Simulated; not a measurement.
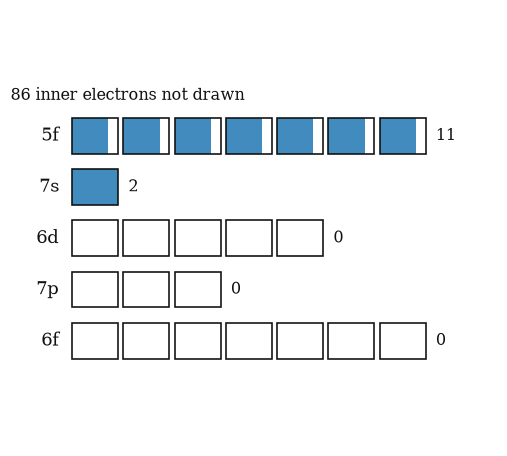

*The outer shells as the input fills them: a box for each of the 2l + 1 orbitals, shaded by the share of the shell that is filled, with the electron count at the right.*

## Atomic calculation for Es

System: the neutral einsteinium atom in the configuration [Rn] 5f11 7s2. It sits in a hard spherical wall of radius 15 bohr.
Method: scalar-relativistic Kohn-Sham, r2SCAN, spin-unpolarised, spherical densities, finite nucleus (the in-house radial solver).

## Input file
```
Z 99
configuration [Rn] 5f11 7s2 6d0 7p0 6f0
relativity scalar-relativistic
functional r2scan,r2scan
spin unpolarised
nucleus finite rms 5.8505 fm
wall 15 bohr
c 137.035999084
```

Energies in input and log are in hartree, lengths in bohr (the nuclear radius in fm).

## Log
```
1s      1   2.0000       -5113.16350200
2s      1   2.0000        -985.42807931
2p      1   6.0000        -795.69001238
3s      1   2.0000        -255.11428497
3p      1   6.0000        -203.17527818
3d      1  10.0000        -162.97993408
4s      1   2.0000         -67.99774198
4p      1   6.0000         -51.03692575
4d      1  10.0000         -35.64527517
4f      1  14.0000         -20.00484645
5s      1   2.0000         -15.57105146
5p      1   6.0000         -10.18317736
5d      1  10.0000          -4.93232939
5f      1  11.0000          -0.17042109
6s      1   2.0000          -2.18113155
6p      1   6.0000          -0.93586814
7s      1   2.0000          -0.15028097
6d      1   0.0000          -0.01552750
7p      1   0.0000          -0.02161517
6f      1   0.0000           0.15255579
Etot -33798.53582881249
Ekin 41075.74580338695
Encl -86786.4100563286
Eh 12452.336758899675
Exc -540.2083347705136
err 2.529708759982571e-07
it 13
```

## Orbitals

| orbital | occupation | energy (eV) | ⟨r⟩ (bohr) | outer maximum (bohr) |
| --- | --- | --- | --- | --- |
| 1s | 2 | −139136.3 | 0.01220 | 0.00706 |
| 2s | 2 | −26814.9 | 0.05114 | 0.0430 |
| 2p | 6 | −21651.8 | 0.04873 | 0.0376 |
| 3s | 2 | −6942.0 | 0.1321 | 0.122 |
| 3p | 6 | −5528.7 | 0.1381 | 0.127 |
| 3d | 10 | −4434.9 | 0.1263 | 0.104 |
| 4s | 2 | −1850.3 | 0.2840 | 0.271 |
| 4p | 6 | −1388.8 | 0.3089 | 0.293 |
| 4d | 10 | −969.957 | 0.3195 | 0.296 |
| 4f | 14 | −544.360 | 0.3101 | 0.254 |
| 5s | 2 | −423.710 | 0.5799 | 0.554 |
| 5p | 6 | −277.098 | 0.6560 | 0.619 |
| 5d | 10 | −134.216 | 0.7585 | 0.690 |
| 6s | 2 | −59.352 | 1.283 | 1.17 |
| 6p | 6 | −25.466 | 1.631 | 1.42 |
| 5f | 11 | −4.637 | 1.156 | 0.845 |
| 7s | 2 | −4.089 | 3.952 | 3.32 |
| 7p | 0 | −0.588 | 5.457 | 4.70 |
| 6d | 0 | −0.423 | 3.659 | 2.38 |
| 6f | 0 | 4.151 | 8.414 | 7.82 |

## Slater integrals of the outer shells (hartree)

| integral | value |
| --- | --- |
| F0(7s,7s) | 0.2285 |
| F0(7s,5f) | 0.2927 |
| G3(7s,5f) | 0.0140 |
| F0(7s,6p) | 0.2854 |
| G1(7s,6p) | 0.0250 |
| F0(7s,6s) | 0.2909 |
| G0(7s,6s) | 0.0089 |
| F0(7s,7p) | 0.1872 |
| G1(7s,7p) | 0.1044 |
| F0(5f,5f) | 0.7974 |
| F2(5f,5f) | 0.3883 |
| F4(5f,5f) | 0.2516 |
| F6(5f,5f) | 0.1841 |
| F0(5f,6p) | 0.6258 |

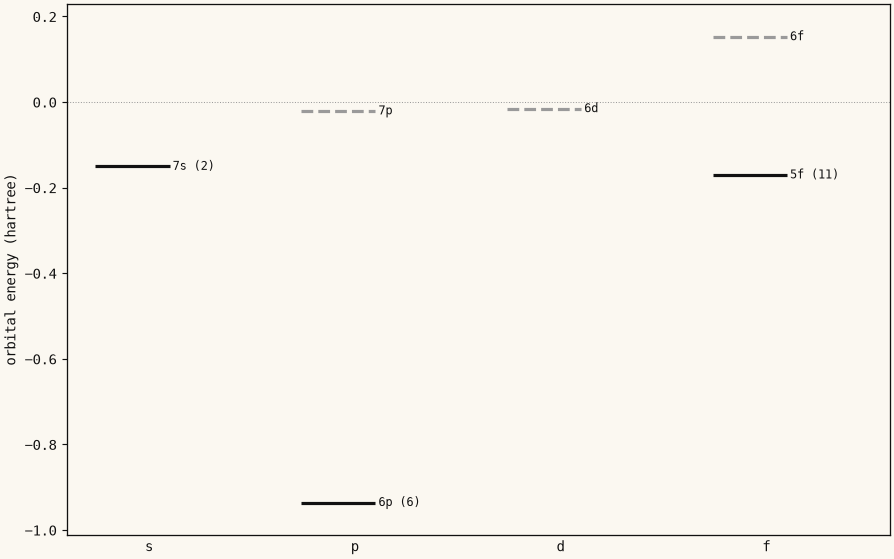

*The outer levels are drawn by angular momentum (occupations in brackets, empty levels dashed).*

The highest occupied level is 7s at −0.150 hartree. From the top down the occupied levels run 7s (−0.150 hartree), 5f (−0.170 hartree), 6p (−0.936 hartree). The lowest empty level drawn is 7p at −0.0216 hartree. The open 5f shell lies under a filled one.

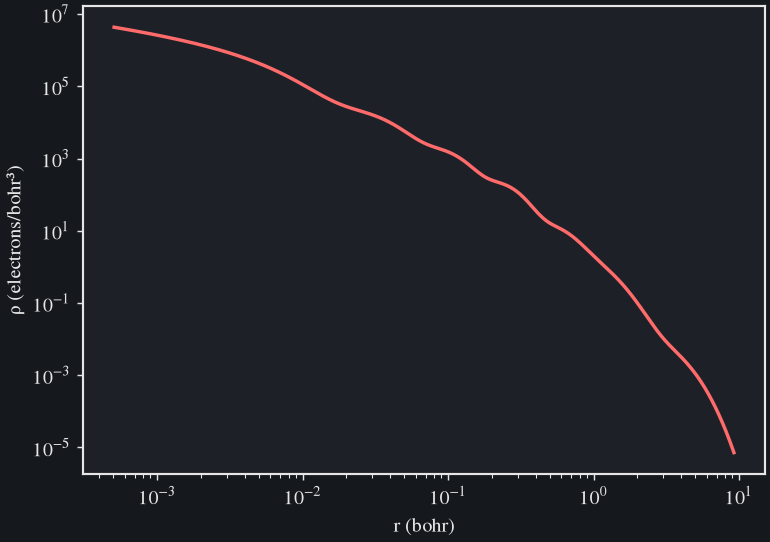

*The electron density ρ(r) on a logarithmic scale.*

The density falls from 4.3×10⁶ electrons/bohr³ at the inner end (r = 0.00051 bohr). The steps in the slope mark the shells; the radial density has its minima at 0.015, 0.067 and 0.19 bohr. The wall forces the density to zero at its radius.

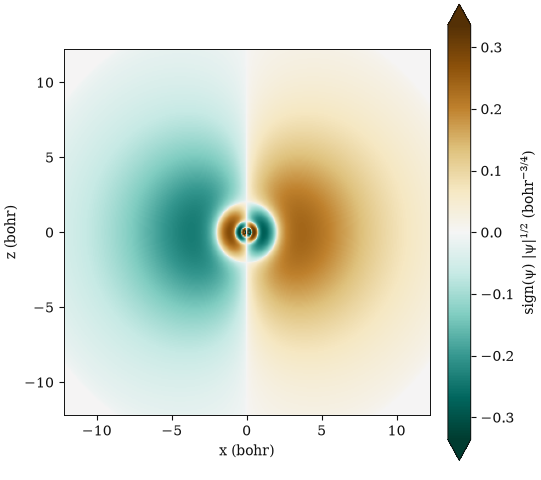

*The 7p(x) orbital. In the xz plane through the nucleus, the colour gives the signed square root of ψ. The radial function comes from the spherical calculation and is multiplied by a real spherical harmonic; the overall sign is chosen so that the largest lobe of P(r) is positive; at the scalar-relativistic level it is the large component.*

It has the nodal plane yz and 5 radial nodes, at r = 0.0539, 0.153, 0.346, 0.762 and 2.02 bohr; only the outer 2 can be made out at this scale. The outermost maximum of P² lies at 4.70 bohr, ⟨r⟩ = 5.46 bohr, 90 % of the charge lies within 7.98 bohr, and the eigenvalue is −0.588 eV (the orbital is empty).

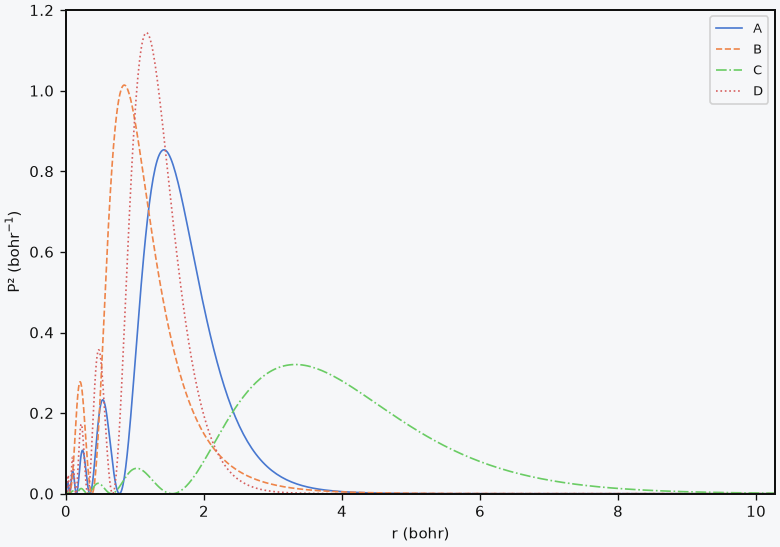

*The radial probability densities P² of 7s, 6s, 5f and 6p.*

A is 6p; B is 5f; C is 7s; D is 6s. 5f: outer maximum at 0.845 bohr, ⟨r⟩ = 1.16 bohr, 1 node, eigenvalue −4.64 eV; 6s: outer maximum at 1.17 bohr, ⟨r⟩ = 1.28 bohr, 5 nodes, eigenvalue −59.4 eV; 6p: outer maximum at 1.42 bohr, ⟨r⟩ = 1.63 bohr, 4 nodes, eigenvalue −25.5 eV; 7s: outer maximum at 3.32 bohr, ⟨r⟩ = 3.95 bohr, 6 nodes, eigenvalue −4.09 eV. The innermost lobes are too small to be seen at this scale.

## Results in brief

| quantity | value |
| --- | --- |
| outcome | converged |
| total energy | −33798.5358 hartree |
| kinetic energy | 41075.7458 hartree |
| electron–nucleus energy | −86786.4101 hartree |
| Hartree energy | 12452.3368 hartree |
| exchange–correlation energy | −540.208335 hartree |
| radius at density 0.001 e/bohr³ | 5.09 bohr |
| pressure on the wall | 9.26×10⁻⁵ GPa |
| SCF iterations | 13 |
| hardware | 1 CPU thread, shared host |

Run time: the run behind this took 0.18 s (wall time) on one thread (processor not recorded).
